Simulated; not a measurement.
**Band-structure calculation of RaCl$_{3}$ (part 3 of 3)**

The same run, continued: RaCl$_{3}$ (slab, 8 atoms in the cell); DFT PBEsol, spin-orbit coupling, plane waves, PAW; cutoff 600 eV, 6×6×1 k-mesh, Gaussian smearing of 0.05 eV. It belongs to a series of runs on one base structure; here: bands of the relaxed slab with spin-orbit coupling.

Geometry of the input (Å; fractional positions):
```
5.2409  0.0000  0.0000
-2.6204  4.5387  0.0000
0.0000  0.0000  25.6979
Cl 0.6667  0.3333  0.2965
Cl 0.0000  0.0000  0.3745
Ra 0.6667  0.3333  0.4149
Cl 0.3333  0.6667  0.4582
Cl 0.6667  0.3333  0.5418
Ra 0.3333  0.6667  0.5851
Cl 0.0000  0.0000  0.6255
Cl 0.3333  0.6667  0.7035
```

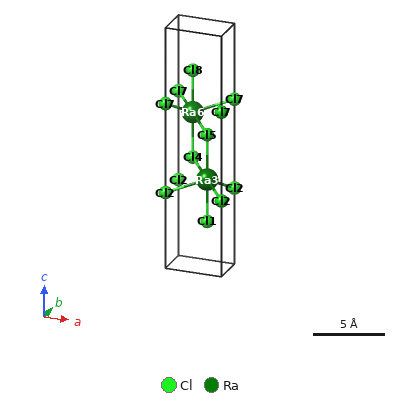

**Figure 1.** The structure as given in the input (ball-and-stick view of the cell of the calculation, with the vacuum cut short, seen slightly off an axis; atoms are numbered from 1 in the order of the input).

Output, continued:
```
  k-point 2: bands = ["-67.2697", "-67.2697", "-67.2697", "-67.2697", "-67.2641", "-67.2641", "-67.2641", "-67.2641", "-61.7137", "-61.7137", "-61.7137", "-61.7137", "-61.7098", "-61.7098", "-61.7098", "-61.7098", "-61.7053", "-61.7053", "-61.7053", "-61.7053", "-30.0636", "-30.0636", "-30.0614", "-30.0614", "-16.8187", "-16.8187", "-16.7499", "-16.7498", "-16.3532", "-16.3532", "-16.2369", "-16.2369", "-16.0741", "-16.0741", "-15.9648", "-15.9648", "-15.6310", "-15.6310", "-15.5877", "-15.5877", "-10.7857", "-10.7857", "-10.7086", "-10.7086", "-10.5646", "-10.5646", "-10.4918", "-10.4918", "-5.4654", "-5.4654", "-5.1257", "-5.1257", "-5.0908", "-5.0908", "-4.9935", "-4.9935", "-4.7797", "-4.7797", "-4.7543", "-4.7543", "-4.5846", "-4.5846", "-4.5377", "-4.5377", "-4.4154", "-4.4154", "-4.2616", "-4.2616", "-4.1991", "-4.1991", "-3.9823", "-3.9823", "-3.9059", "-3.9059", "-3.7847", "-3.7847", "-3.7027", "-3.7027", "-3.6677", "-3.6677", "-3.6155", "-3.6155", "-3.5945", "-3.5945", "2.4819", "2.4819", "2.9592", "2.9592", "3.3448", "3.3448", "3.4372", "3.4372", "3.7366", "3.7366", "3.9350", "3.9350", "4.3210", "4.3210", "4.5538", "4.5538", "4.7667", "4.7667", "4.8469", "4.8469", "5.0566", "5.0566", "5.0860", "5.0860", "5.3192", "5.3192", "5.4107", "5.4107", "5.7269", "5.7269", "5.8953", "5.8953", "6.0281", "6.0281", "6.0924", "6.0924", "6.4408", "6.4408", "6.5671", "6.5671", "6.6595", "6.6595"]
  k-point 6: bands = ["-67.2697", "-67.2697", "-67.2697", "-67.2697", "-67.2641", "-67.2641", "-67.2641", "-67.2641", "-61.7137", "-61.7137", "-61.7136", "-61.7136", "-61.7098", "-61.7098", "-61.7098", "-61.7098", "-61.7053", "-61.7053", "-61.7053", "-61.7053", "-30.0602", "-30.0602", "-30.0602", "-30.0602", "-16.8018", "-16.8018", "-16.7836", "-16.7836", "-16.4322", "-16.4322", "-16.3513", "-16.3513", "-16.0333", "-16.0333", "-16.0029", "-16.0029", "-15.5620", "-15.5620", "-15.5132", "-15.5132", "-10.7384", "-10.7384", "-10.6526", "-10.6526", "-10.6094", "-10.6094", "-10.5445", "-10.5445", "-5.4200", "-5.4200", "-5.3974", "-5.3974", "-5.1020", "-5.1020", "-4.8559", "-4.8559", "-4.7066", "-4.7066", "-4.6454", "-4.6454", "-4.5142", "-4.5142", "-4.4648", "-4.4648", "-4.4547", "-4.4547", "-4.1603", "-4.1603", "-4.1518", "-4.1518", "-4.0277", "-4.0277", "-3.8827", "-3.8827", "-3.8374", "-3.8374", "-3.6658", "-3.6658", "-3.6304", "-3.6304", "-3.6202", "-3.6202", "-3.5795", "-3.5795", "2.5133", "2.5133", "3.0570", "3.0571", "3.1450", "3.1450", "3.7478", "3.7478", "3.8228", "3.8228", "3.9998", "3.9998", "4.2029", "4.2029", "4.3989", "4.3989", "5.0439", "5.0439", "5.0681", "5.0681", "5.4406", "5.4406", "5.4409", "5.4409", "6.0602", "6.0602", "6.1209", "6.1209", "6.1875", "6.1875", "6.3582", "6.3582", "6.4423", "6.4423", "6.4433", "6.4433", "6.4687", "6.4687", "6.5304", "6.5304", "6.5583", "6.5583"]
--- Löwdin populations: 8 sites ---
  site symbol       q [e]
     0     Cl      7.2524
     1     Cl      7.5307
     2     Ra     18.3071
     3     Cl      7.6934
     4     Cl      7.6934
     5     Ra     18.3071
     6     Cl      7.5307
     7     Cl      7.2524
  spilling = 0.005277 (of n_electrons = 82.000000)
```

Results in brief:

- outcome: converged
- electrons treated: 82
- free energy: −36757.0920 eV
- work function, top face: 8.45 eV
- work function, bottom face: 8.45 eV
- Fermi energy: −3.606 eV
- gap on the k-point mesh: none (metallic)
- net moment of the cell: 0.00 μB
- integrated absolute moment: 0.00 μB
- work function (upper face): 8.45 eV
- largest force (length of the vector): 0.031 eV/Å
- hardware: 2 threads of Arm Neoverse V1, 24 GiB of memory available, shared host
- wall time: 33 min (CPU time 66 min)
- peak memory: 5.3 GiB

Notes:

Notes on the run: the exchange-correlation potential is rough where the density is thin.
